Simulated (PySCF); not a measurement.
**C₄H₉OP: a tour of settings**

Which settings matter for C₄H₉OP (`O=[PH]1CCCC1`), and how do bad ones show?

The runs use PySCF 2.14.0, with density-fitted response routines of our own; the level of theory stands in each step. All values are computed, except where a source is named. Atoms are numbered from 0 throughout.

1 further run of the same task is left out (it didn't finish). Runs told in other sessions of the task aren't counted.

**1. The molecule as given**

15 atoms, charge 0, multiplicity 1; geometry from: GFN2-xTB.

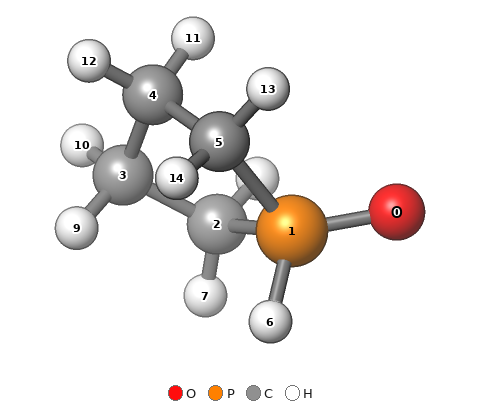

As it starts; oxygen red, phosphorus orange, carbon grey, hydrogen white, atoms numbered.

**2. Nuclear shieldings: PBE0/pcSseg-1**

Job settings and geometry (Å):

```
{"job": {"kind": "nmr", "xc": "PBE0", "basis": "pcSseg-1"}, "charge": 0, "multiplicity": 1}
O      1.085239     2.501959    -0.144101
P      0.691915     1.239892     0.485435
C      1.322958    -0.308801    -0.273691
C      0.148503    -1.275772    -0.182573
C     -1.106948    -0.463851    -0.500549
C     -1.088443     0.770980     0.401938
H      1.033614     1.156236     1.836884
H      2.223754    -0.679216     0.214895
H      1.566935    -0.071353    -1.312990
H      0.074317    -1.673739     0.831533
H      0.264524    -2.114038    -0.870745
H     -1.071906    -0.151966    -1.546729
H     -2.012142    -1.053943    -0.351022
H     -1.668225     1.599060    -0.006078
H     -1.468510     0.532541     1.395881
```

With the program's defaults for keys left out, this is: GIAO PBE0/pcSseg-1 NMR shielding, non-relativistic, gas phase.

The run is started by

```
$ OMP_NUM_THREADS=1 python probes_run.py task.json out
```

One launch serves the whole session: the jobs run in the order shown.

The log of the run:

```text
coarse grid: 12640 points
cycle   1  E = -573.7745862786  dE =  9.631e-01  |g| = 9.255e-01  |ddm| = 3.479e+00
cycle   2  E = -573.1256433498  dE =  6.489e-01  |g| = 1.974e+00  |ddm| = 3.734e+00
cycle   3  E = -573.9346939755  dE = -8.091e-01  |g| = 2.163e-01  |ddm| = 3.095e+00
cycle   4  E = -573.9439209000  dE = -9.227e-03  |g| = 1.024e-01  |ddm| = 2.982e-01
cycle   5  E = -573.9464699599  dE = -2.549e-03  |g| = 9.804e-03  |ddm| = 8.675e-02
cycle   6  E = -573.9464919704  dE = -2.201e-05  |g| = 2.813e-03  |ddm| = 1.353e-02
cycle   7  E = -573.9464936874  dE = -1.717e-06  |g| = 8.682e-04  |ddm| = 3.407e-03
final grid: 116320 points
cycle   8  E = -573.9945346992  dE = -2.298e-05  |g| = 1.044e-02  |ddm| = 2.619e-02
cycle   9  E = -573.9944924734  dE =  4.223e-05  |g| = 1.780e-02  |ddm| = 2.585e-02
cycle  10  E = -573.9945577913  dE = -6.532e-05  |g| = 2.230e-03  |ddm| = 1.822e-02
cycle  11  E = -573.9945587712  dE = -9.798e-07  |g| = 1.906e-04  |ddm| = 1.997e-03
cycle  12  E = -573.9945587792  dE = -8.044e-09  |g| = 7.139e-05  |ddm| = 2.864e-04
cycle  13  E = -573.9945587804  dE = -1.135e-09  |g| = 1.669e-05  |ddm| = 8.803e-05
cycle  14  E = -573.9945587804  dE = -6.457e-11  |g| = 3.307e-06  |ddm| = 2.114e-05
converged SCF energy = -573.9945587804

GIAO shielding tensors (ppm)
atom      isotropic    diamagn.    paramagn.     s11        s22        s33       span
  0 O      234.872     390.387    -155.515     95.323    295.112    314.181    218.858
  1 P      304.953     962.591    -657.638    168.685    263.143    483.032    314.347
  2 C      154.354     257.179    -102.825    133.812    156.845    172.405     38.593
  3 C      159.586     249.393     -89.807    138.984    162.266    177.509     38.526
  4 C      158.295     248.668     -90.373    140.929    159.798    174.159     33.230
  5 C      156.556     257.178    -100.623    137.531    160.621    171.515     33.984
  6 H       23.994      28.005      -4.011     20.428     22.142     29.414      8.986
  7 H       29.683      30.404      -0.721     25.864     27.375     35.809      9.946
  8 H       30.216      31.401      -1.185     26.744     27.704     36.200      9.456
  9 H       30.754      31.746      -0.992     26.417     28.588     37.257     10.840
 10 H       29.715      30.331      -0.616     24.576     27.331     37.239     12.663
 11 H       29.988      31.585      -1.597     25.761     27.967     36.236     10.475
 12 H       29.739      30.420      -0.681     24.583     27.504     37.129     12.546
 13 H       29.954      30.476      -0.522     26.277     27.328     36.257      9.980
 14 H       30.402      31.367      -0.965     26.238     28.066     36.903     10.665
```

Run time: 37 s. Hardware: 1 thread of Arm Neoverse N1, shared host; peak memory 0.73 GiB.

The references, computed at this level on geometries of the same kind, shield at (ppm): ¹H TMS 31.72, ¹³C TMS 186.9, ¹⁷O H2O 336.1, ³¹P H3PO4 318.4. Their shielding less the atom's gives the shift. The references are single molecules in the gas phase, so shifts against H2O, NH3, PH3, H3PO4 or CFCl3 are not on the usual liquid scales and can be off by tens of ppm. Atoms listed in one row are averaged.

```
   atoms                                                      environment  σ (ppm)  δ (ppm)  δ scaled to CDCl3
  C2, C5                                              sp3 CH2 bonded to P    155.5     31.5               28.8
  C3, C4                                                sp3 CH2 in a ring    158.9     28.0               25.4
      H6  hydrogen on a phosphorus bonded to 2 C, O, in a 5-membered ring    23.99     7.72                  –
H10, H11                                 hydrogen on an sp3 CH2 in a ring    29.85     1.87               1.86
 H7, H14                               hydrogen on an sp3 CH2 bonded to P    30.04     1.67               1.68
 H8, H13                               hydrogen on an sp3 CH2 bonded to P    30.08     1.63               1.64
 H9, H12                                 hydrogen on an sp3 CH2 in a ring    30.25     1.47               1.49
      O0                                                       P=O oxygen    234.9    101.2                  –
      P1             phosphorus bonded to 2 C, O, H, in a 5-membered ring    305.0     13.4                  –
```

The scaled column applies a straight-line fit of computed shieldings to shifts measured in CDCl3 (root-mean-square error 0.16 ppm for H, 1.9 ppm for C).

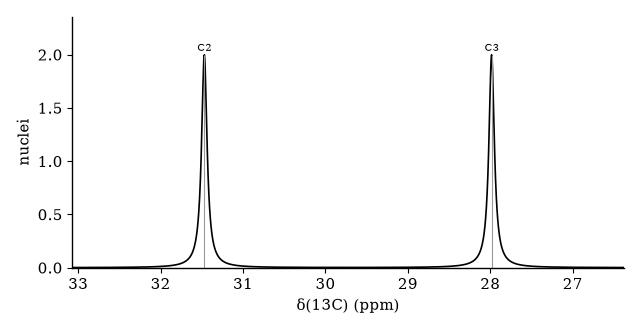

¹³C lines at the computed shifts, without couplings. Lines are broadened to a width of 0.08 ppm (Lorentzian).

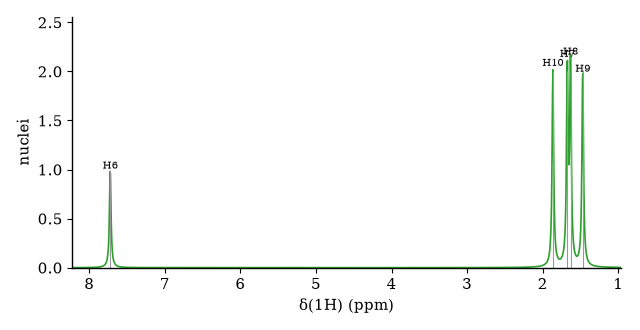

¹H lines at the computed shifts, without couplings. Lines are broadened to a width of 0.03 ppm (Lorentzian).

Charges from the same density, by scheme (e):

```
 atoms  Mulliken    IAO  Hirshfeld  ESP fit
    O0     -0.61  -0.92      -0.41    -0.65
    P1      0.86   1.40       0.41     0.79
C2, C5     -0.48  -0.53      -0.11    -0.28
C3, C4     -0.23  -0.26      -0.07    -0.02
```

ESP fit charges:

O0 -0.65; P1 0.79; C2 -0.31; C3 -0.01; C4 -0.02; C5 -0.25; H6 -0.07; H7 0.09; H8 0.13; H9 0.04; H10 0.03; H11 0.05; H12 0.02; H13 0.09; H14 0.07

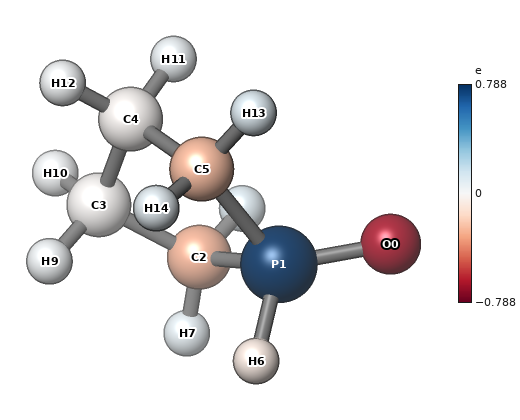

ESP fit charges, as colours on the atoms.

Mayer bond orders: O0–P1 1.86, P1–C2 0.91, C2–C3 1.02, C3–C4 1.01, C4–C5 1.02, C5–P1 0.89.

Ring of atoms P1, C2, C3, C4, C5: NICS(0) -5.1, NICS(1) -4.2, NICS(1)zz -2.9 ppm (means of both faces). The ring holds saturated atoms, so no π current runs round it: these values come from its σ bonds, any local π bonds and neighbouring rings, and say nothing of aromaticity.

Orbitals, density, ELF and potential are computed afterwards from the orbital file.

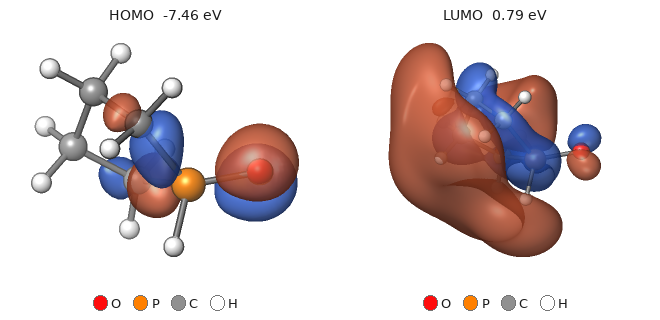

Frontier orbitals at PBE0/pcSseg-1; each surface holds 70 % of the orbital's density, blue and red mark the sign.

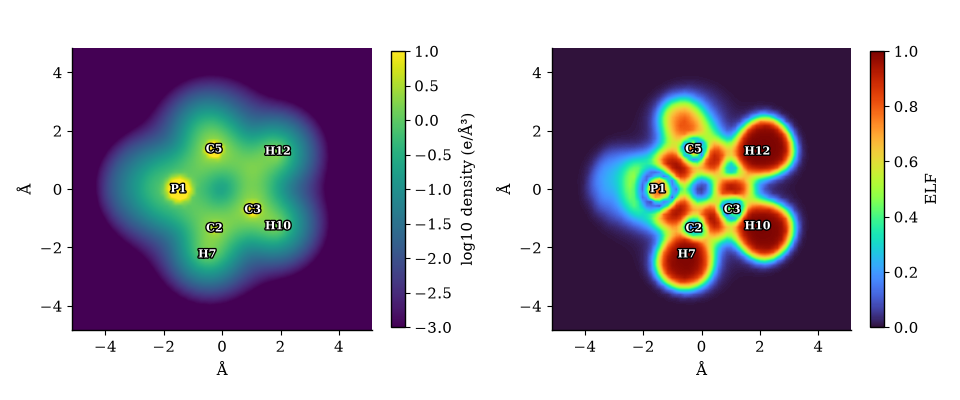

Density (left) and ELF (right) in a plane through or near 7 of the atoms.

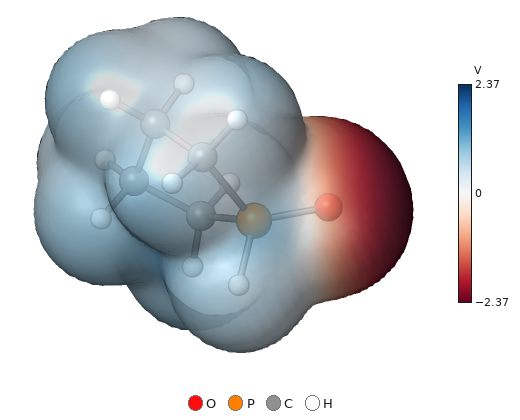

The potential that a unit positive charge feels on the 0.002 e/bohr³ surface, from -2.37 V near O0 to 1.12 V near H9.

**3. TDDFT and polarisability: PBE0/def2-SVPD**

The job, as its differences from that of step 2:

```diff
@@ -1,2 +1,2 @@
-{"job": {"kind": "nmr", "xc": "PBE0", "basis": "pcSseg-1"}, "charge": 0, "multiplicity": 1}
+{"job": {"kind": "uv", "xc": "PBE0", "basis": "def2-SVPD", "nstates": 6, "ntriplets": 2}, "charge": 0, "multiplicity": 1}
 O      1.085239     2.501959    -0.144101
```

With the program's defaults for keys left out, this is: TDDFT PBE0/def2-SVPD, vertical, gas phase, core orbitals frozen in the response.

The log of the run:

```text
coarse grid: 12640 points
cycle   1  E = -573.5384609337  dE =  9.101e-01  |g| = 8.763e-01  |ddm| = 5.251e+00
cycle   2  E = -572.8803700953  dE =  6.581e-01  |g| = 1.949e+00  |ddm| = 3.050e+00
cycle   3  E = -573.6937909487  dE = -8.134e-01  |g| = 1.922e-01  |ddm| = 2.386e+00
cycle   4  E = -573.7010511177  dE = -7.260e-03  |g| = 9.731e-02  |ddm| = 3.552e-01
cycle   5  E = -573.7034372704  dE = -2.386e-03  |g| = 9.714e-03  |ddm| = 1.502e-01
cycle   6  E = -573.7034610390  dE = -2.377e-05  |g| = 2.699e-03  |ddm| = 3.040e-02
cycle   7  E = -573.7034628207  dE = -1.782e-06  |g| = 6.929e-04  |ddm| = 6.217e-03
final grid: 116320 points
cycle   8  E = -573.7807590892  dE = -2.659e-05  |g| = 9.962e-03  |ddm| = 1.057e-01
cycle   9  E = -573.7807189453  dE =  4.014e-05  |g| = 1.693e-02  |ddm| = 2.765e-02
cycle  10  E = -573.7807813221  dE = -6.238e-05  |g| = 2.280e-03  |ddm| = 1.836e-02
cycle  11  E = -573.7807824062  dE = -1.084e-06  |g| = 2.067e-04  |ddm| = 2.595e-03
cycle  12  E = -573.7807824162  dE = -1.004e-08  |g| = 7.373e-05  |ddm| = 6.475e-04
cycle  13  E = -573.7807824175  dE = -1.336e-09  |g| = 1.834e-05  |ddm| = 1.823e-04
cycle  14  E = -573.7807824176  dE = -9.322e-11  |g| = 2.717e-06  |ddm| = 4.283e-05
converged SCF energy = -573.7807824176

Static polarisability (au): isotropic 69.890, principal 63.170 69.811 76.688

Singlet excitations
state   eV       nm        f      main configurations
  1   6.7949    182.5   0.00021   H->L 0.63, H->L+1 0.28
  2   6.8655    180.6   0.00835   H->L+1 0.63, H->L 0.32
  3   6.9551    178.3   0.00384   H-1->L+1 0.81
  4   7.1164    174.2   0.01974   H-1->L 0.88
  5   7.6625    161.8   0.02469   H-1->L+2 0.42, H->L+3 0.19, H-1->L+3 0.17
  6   7.6937    161.2   0.00734   H->L+3 0.68, H-1->L+2 0.11

Triplet excitations (Tamm-Dancoff, eV): 6.5424 6.6520
```

Wall time 52 s (1 thread of Arm Neoverse N1, shared host); peak memory 0.82 GiB.

The orbitals next to the gap, with their largest atomic shares:

```
orbital      eV                       atoms
 HOMO−3  -10.04   O0 29 %, C4 17 %, C3 15 %
 HOMO−2   -9.87  C3 21 %, C4 20 %, H11 12 %
 HOMO−1   -7.73    O0 62 %, P1 18 %, H6 9 %
   HOMO   -7.57   O0 57 %, P1 14 %, C2 10 %
   LUMO    0.37   C3 14 %, C4 10 %, H9 10 %
 LUMO+1    0.71   P1 22 %, H6 12 %, C5 10 %
 LUMO+2    1.18   C5 12 %, H13 11 %, H7 9 %
```

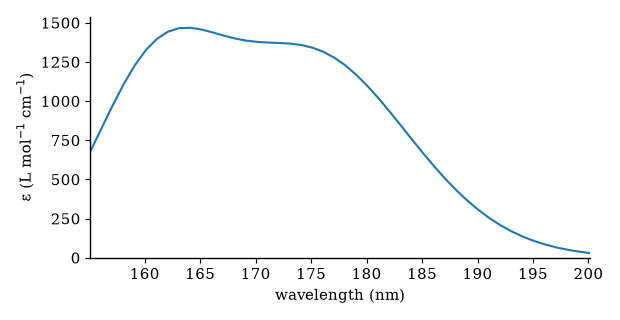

Absorption spectrum: each of the 6 states is a Gaussian band of 0.4 eV half-width at 1/e. Beyond the last state computed it falls off for lack of states.

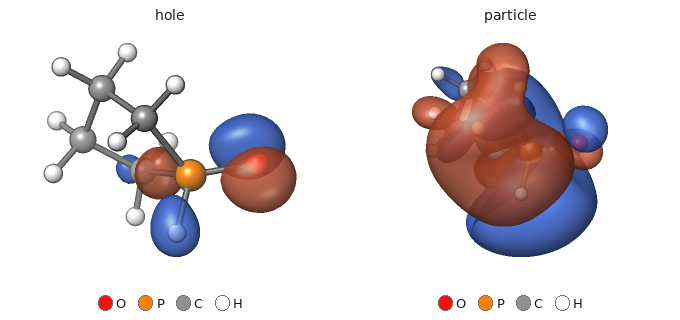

Leading natural transition orbitals of singlet state 5: the electron leaves the hole (left) for the particle orbital (right).

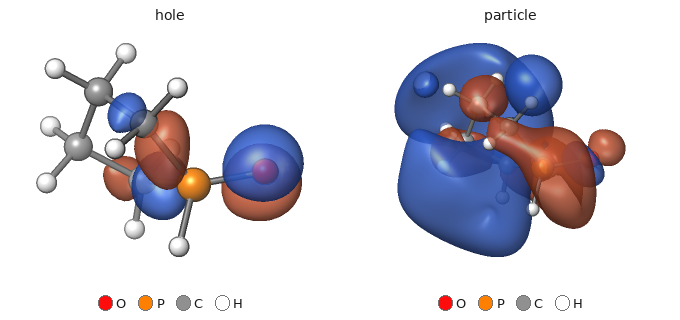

Leading natural transition orbitals of singlet state 1: the electron leaves the hole (left) for the particle orbital (right).

Further results of this job:

```
           property  computed
  dipole moment (D)      4.59
polarisability (Å³)     10.36
 HOMO–LUMO gap (eV)      7.93
      −ε(HOMO) (eV)      7.57
```

**4. NMR shieldings: BHandHLYP/def2-SVPD**

The job, as its differences from that of step 3:

```diff
@@ -1,2 +1,2 @@
-{"job": {"kind": "uv", "xc": "PBE0", "basis": "def2-SVPD", "nstates": 6, "ntriplets": 2}, "charge": 0, "multiplicity": 1}
+{"job": {"kind": "nmr", "xc": "BHandHLYP", "basis": "def2-SVPD", "pop": false, "scf": {"diis": false, "max_cycle": 82}}, "charge": 0, "multiplicity": 1}
 O      1.085239     2.501959    -0.144101
```

Method: GIAO BHandHLYP/def2-SVPD NMR shielding, non-relativistic, gas phase.

The log of the run:

```text
final grid: 116320 points
cycle   1  E = -573.8812663531  dE =  1.094e+00  |g| = 8.284e-01  |ddm| = 5.216e+00
cycle   2  E = -573.6698754734  dE =  2.114e-01  |g| = 1.331e+00  |ddm| = 2.162e+00
cycle   3  E = -573.4626067969  dE =  2.073e-01  |g| = 1.738e+00  |ddm| = 2.428e+00
cycle   4  E = -571.3666336973  dE =  2.096e+00  |g| = 3.208e+00  |ddm| = 7.672e+00
cycle   5  E = -569.9662291789  dE =  1.400e+00  |g| = 4.202e+00  |ddm| = 8.411e+00
cycle   6  E = -555.9274128282  dE =  1.404e+01  |g| = 5.037e+00  |ddm| = 4.355e+01
cycle   7  E = -424.5969795677  dE =  1.313e+02  |g| = 2.060e+01  |ddm| = 8.512e+01
cycle   8  E = -479.2025191829  dE = -5.461e+01  |g| = 1.489e+01  |ddm| = 1.635e+02
cycle   9  E = -396.7957739547  dE =  8.241e+01  |g| = 1.988e+01  |ddm| = 1.512e+02
cycle  10  E = -321.2958368502  dE =  7.550e+01  |g| = 1.782e+01  |ddm| = 2.201e+02
[... 62 cycles left out ...]
cycle  73  E = -301.8579731271  dE = -4.312e+01  |g| = 1.688e+01  |ddm| = 4.175e+02
cycle  74  E = -258.7379329209  dE =  4.312e+01  |g| = 1.945e+01  |ddm| = 4.175e+02
cycle  75  E = -301.8579731271  dE = -4.312e+01  |g| = 1.688e+01  |ddm| = 4.175e+02
cycle  76  E = -258.7379329209  dE =  4.312e+01  |g| = 1.945e+01  |ddm| = 4.175e+02
cycle  77  E = -301.8579731271  dE = -4.312e+01  |g| = 1.688e+01  |ddm| = 4.175e+02
cycle  78  E = -258.7379329209  dE =  4.312e+01  |g| = 1.945e+01  |ddm| = 4.175e+02
cycle  79  E = -301.8579731271  dE = -4.312e+01  |g| = 1.688e+01  |ddm| = 4.175e+02
cycle  80  E = -258.7379329209  dE =  4.312e+01  |g| = 1.945e+01  |ddm| = 4.175e+02
cycle  81  E = -301.8579731271  dE = -4.312e+01  |g| = 1.688e+01  |ddm| = 4.175e+02
cycle  82  E = -258.7379329209  dE =  4.312e+01  |g| = 1.945e+01  |ddm| = 4.175e+02
SCF not converged, last energy = -258.7379329209
```

It took 2.5 min on 1 thread of Arm Neoverse N1, shared host; peak memory 0.72 GiB.

**What went wrong.** The SCF swings between two densities 43.12 Eh apart: plain iteration without DIIS overshoots. The remedy is to turn DIIS on. Numbers printed on the way are no properties of the molecule.

[end of part 1 of 2]
